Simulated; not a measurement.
# C2HClIn: single-point calculation

System: C2HClIn, multiplicity 2.
Method: wB97M-V/def2-SVP, UKS, core potentials def2-SVP.

The geometry was optimised with PBE0/def2-SVP.

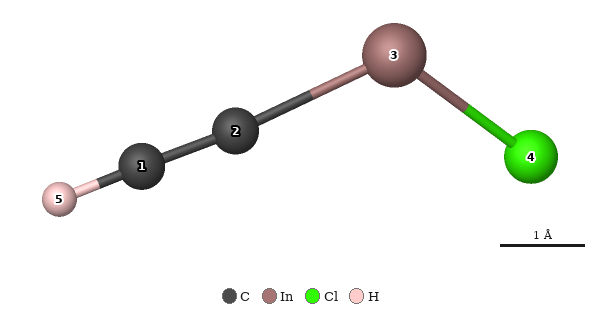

Figure 1. The input geometry (ball-and-stick view, seen at a tilt; atoms are numbered from 1 in the order of the input). Sticks mark near contacts. Bond lengths as drawn: Cl–In 2.38 Å, C–C 1.22 Å, C–H 1.08 Å and C–In 2.13 Å.

Input:
```yaml
crystal:
  periodic: [false, false, false]
  atoms:
    - symbol: C
      position_ang: [1.097791, 0.352726, 1.703326]
    - symbol: C
      position_ang: [0.451085, 0.154920, 0.686770]
    - symbol: In
      position_ang: [-0.743911, -0.360280, -0.994642]
    - symbol: Cl
      position_ang: [-0.708154, 1.111314, -2.861476]
    - symbol: H
      position_ang: [1.676889, 0.547919, 2.589821]
basis:
  gaussian: {orbitals: def2-SVP}
magnetization: {spin_polarized: true, initial_magnetization: 1}
hamiltonian: {xc: {name: wB97M-V}}
```

Launched with:
```bash
dft run in.yaml --threads 1 --pin off --max-ram 3480MiB --events-out events.jsonl --progress --plain --runs-dir runs
```

What the program printed:
```
Functional definition: wB97M-V
  name "wB97M-V"
  parameter omega = 0.3/bohr
  parameter cx = 0.15
  parameter cx01 = 1.007
  parameter cx10 = 0.259
  parameter css00 = 0.443
  parameter css04 = -1.437
  parameter css10 = -4.535
  parameter css20 = -3.390
  parameter css43 = 4.278
  parameter cos00 = 1.000
  parameter cos10 = 1.358
  parameter cos20 = 2.924
  parameter cos21 = -8.812
  parameter cos60 = -1.390
  parameter cos61 = 9.142
  parameter b = 6.0
  parameter c = 0.01
  gx(w, u) = 1 - cx + cx01*u + cx10*w
  gss(w, u) = css00 + css04*u^4 + css10*w + css20*w^2 + css43*w^4*u^3
  gos(w, u) = cos00 + cos10*w + (cos20 + cos21*u)*w^2 + (cos60 + cos61*u)*w^6
  exchange = spin_sum(e_x_unif_sr(omega)*gx(b97_w, b97_u_x)) + cx*exact_x_sr(omega) + exact_x_lr(omega)
  correlation = spin_sum(e_c_pw_mod_same_spin*gss(b97_w, b97_u_same))
      + integral(e_c_pw_mod_opposite_spin*gos(b97_w_opposite, b97_u_opposite)) + vv10(b, c)
840 factors; integrals over basis functions are off by at most 1.2e-3 eV
195 factors; integrals over basis functions are off by at most 1.2e-5 eV
mean field evaluation 1: about -19773.5244 eV, gradient 2.3e1 eV
mean field evaluation 2: about -19775.3344 eV, gradient 1.7e1 eV
mean field evaluation 4: about -19776.9500 eV, gradient 1.3e0 eV
mean field evaluation 8: about -19777.0281 eV, gradient 6.8e-2 eV
mean field evaluation 16: about -19777.0283 eV, gradient 1.1e-3 eV
mean field -19777.02826421 eV, -726.7923833587 hartree, gradient 1.6e-5 eV, S^2 0.753570; 0 other end points of the search recorded, 0 dependent functions left out
reference -19777.02830968 eV, -726.7923850293 hartree; 26, 25 occupied and 51, 52 virtual orbitals, 840 factors
Total energy: -19777.02830968 eV, -726.7923850293 hartree
```

Key numbers:

```json
{"quantity": "outcome", "value": "converged"}
{"quantity": "total energy", "value": "−726.792385 hartree"}
{"quantity": "basis functions", "value": "77"}
{"quantity": "⟨S²⟩", "value": "0.754"}
{"quantity": "SCF solution under orbital rotations", "value": "stable"}
{"quantity": "hardware", "value": "1 thread of Arm Neoverse V2, 112 GiB of memory available, shared host"}
{"quantity": "wall time", "value": "26 s"}
{"quantity": "peak memory", "value": "0.36 GiB"}
```
